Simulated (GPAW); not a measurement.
# Si chain with one Se atom in line: one junction, four ways to compute it

The conductance of a Si chain with one Se atom in line at zero bias, for electrons of each energy, on one geometry (GPAW), by PBE and DZP basis; PBE and SZP basis; PBE and SZ basis; LDA and DZP basis. SZ, SZP and DZP are atomic-orbital bases of growing size. The atoms stand where they were built, without relaxation. Both spins are treated alike.

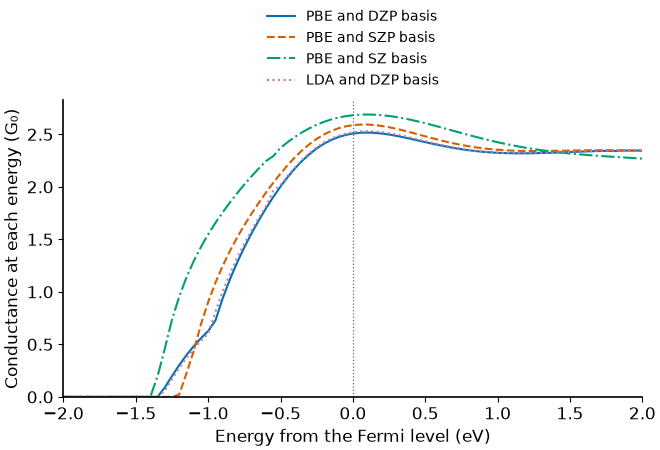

| run | conductance at the Fermi level (G₀ = 2e²/h) |
| --- | --- |
| PBE and DZP basis | 2.51 |
| PBE and SZP basis | 2.59 |
| PBE and SZ basis | 2.68 |
| LDA and DZP basis | 2.52 |

At the Fermi level the conductances lie within 7 % of each other. The largest difference from the first one anywhere in the window is 0.93 G₀.

Measured cost of this study's runs, whether or not they are used above (GPAW, transmission, Si10Se, 11 atoms, k-mesh 1×1×3, transverse mesh 1×1), all on 1 thread of Arm Neoverse V2, shared host:

| level | basis | wall time |
| --- | --- | --- |
| PBE, LCAO | dzp | 22 s |
| PBE, LCAO | szp(dzp) | 20 s |
| PBE, LCAO | sz(dzp) | 15 s |
| LDA, LCAO | dzp | 20 s |
